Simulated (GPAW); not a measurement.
# Deformation density of monolayer SnSeS

Monolayer SnSeS (SnSe₂ with one face made of S), with a = 3.785 Å in the plane. Plotted is the PBE density from GPAW (a 600 eV cutoff and 8 × 8 × 1 k-points) minus the superposed densities of free spherical atoms, in a plane that holds the shortest Sn–S distance. The geometry is the one relaxed with PBE. Green marks more electrons than in the free atoms, pink fewer; grey discs hide the 0.65 Å about each nucleus in or near the plane.

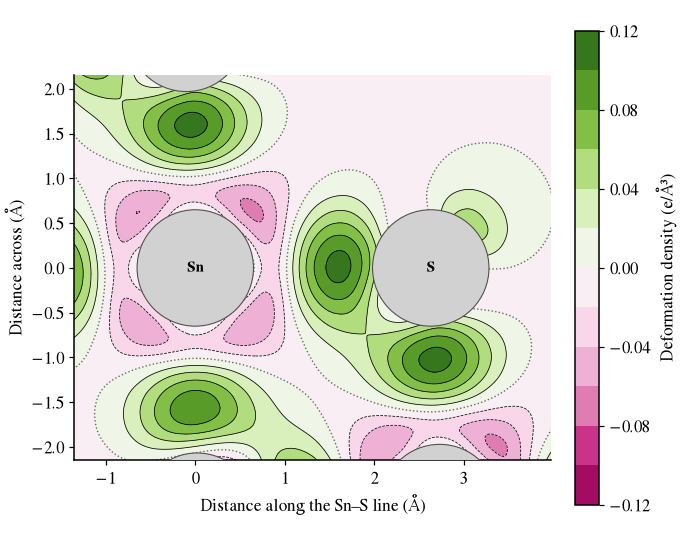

**Does electron density gather or thin out halfway between Sn and S?** It gathers: the map stands at 0.083 e/Å³ there.

**By how much does the density change from one colour step to the next?** By 0.02 e/Å³.

**How far apart are Sn and S?** 2.63 Å, read along the horizontal axis.

Such a ridge between two nuclei is what a covalent bond looks like: electrons are shared there. Summed over the region nearest to each atom, the charges are S −0.19 e, Se −0.14 e and Sn +0.33 e (positive: electrons lost). Charges counted in this way are much smaller than oxidation numbers.

Unless a measurement is named, the values are calculated.

Run time: 17 s on 4 MPI ranks of Arm Neoverse N1, shared host (GPAW, SCF and density, PBE, SnSeS, 3 atoms, k-mesh 8×8×1, cutoff 600 eV).
